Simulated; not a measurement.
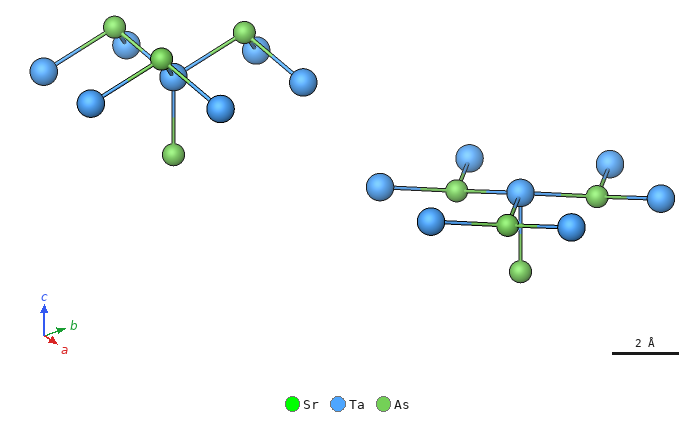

Two geometries of crystalline SrTa₂As₄ (built on the MgIn2Se4-166 type type), drawn at one scale. One is the start of a relaxation, the other its converged end. A ball-and-stick model of the atoms within 4.2 Å of the atom that moves most (axes of the conventional cell (3 times the calculation's cell)), seen slightly off an axis. Lengths and directions refer to the drawn axes.

Method: DFT, PBEsol, plane waves, PAW. (plane-wave cutoff 420 eV; k-point mesh 6 × 6 × 6; occupations fermi dirac; smearing width 0.03 eV; no spin polarisation; cell and atoms relaxed; force threshold 0.01 eV/Å; at most 120 steps)

**Which one is relaxed?**

The right one is the relaxed one. Over 16 accepted moves (19 points after the start) the energy falls by 3.743 eV per cell of the calculation. The largest force component goes from 4.2 to 0.0091 eV/Å. Pressure: 4.06 GPa at the start and 0.00 GPa at the end. The line search rejected the trial step at point 15 of the run. The SCF was repeated twice at an unchanged geometry on a basis and grid sized afresh for the cell, which shifted the energy by 4.7 meV per cell of the calculation at most. The largest moves relative to the cell, 1.23 Å, are those of Ta atoms. By element the largest moves are Ta 1.23 Å, As 0.80 Å. Sr stays in place. The drawn cell changes as follows: a = b 3.989 → 4.318 Å (+8.2 %), c 39.463 → 33.066 Å (−16.2 %); the volume changes by −1.8 %. Some distances before and after: As–As 4.291 → 3.274 Å, As–Ta 2.587 → 2.518 Å, As–Ta 2.442 → 2.479 Å. Among the angles between lasting bonds that change: As–Ta–As 117.1° → 81.8°, As–Ta–As 100.9° → 118.0°, Ta–As–Ta 100.9° → 118.0°. The space group stays R-3m (No. 166). Cost: 100 s on 4 threads of Arm Neoverse V1, on a shared host, peak memory 0.74 GiB.
